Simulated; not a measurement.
# Work function of Li(100) under S

RPBE in the unnamed code; the work function is that of the covered face.

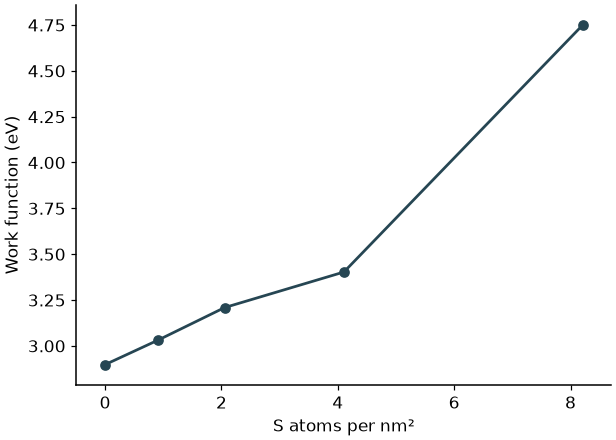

The clean face has 2.90 eV. With S the work function rises to 4.75 eV at 8.2 per nm², the densest layer that was run. S was placed in hollows in every run. Whether layers this dense form on the real surface, or with other sites, isn't tested.

| S per nm² | work function (eV) |
| --- | --- |
| 0.00 | 2.90 |
| 0.91 | 3.03 |
| 2.05 | 3.21 |
| 4.11 | 3.40 |
| 8.21 | 4.75 |

Values given without a source come from calculations.

Wall times in the study that this comes from, which may hold more runs than are used here (unnamed code, RPBE, cutoff 420 eV), all on 4 threads of Arm Neoverse V2, shared host:

| run | formula | atoms | k-mesh | wall time |
| --- | --- | --- | --- | --- |
| relaxation of atoms | Li | 5 | 9×9×1 | 3.1 s |
| relaxation of atoms | Li45S | 46 | 3×3×1 | 7.6 min |
| relaxation of atoms and DOS | Li20S | 21 | 5×5×1 | 3 min |
| relaxation of atoms and DOS | Li10S | 22 | 5×5×1 | 3.6 min |
| relaxation of atoms | Li5S | 6 | 9×9×1 | 58 s |
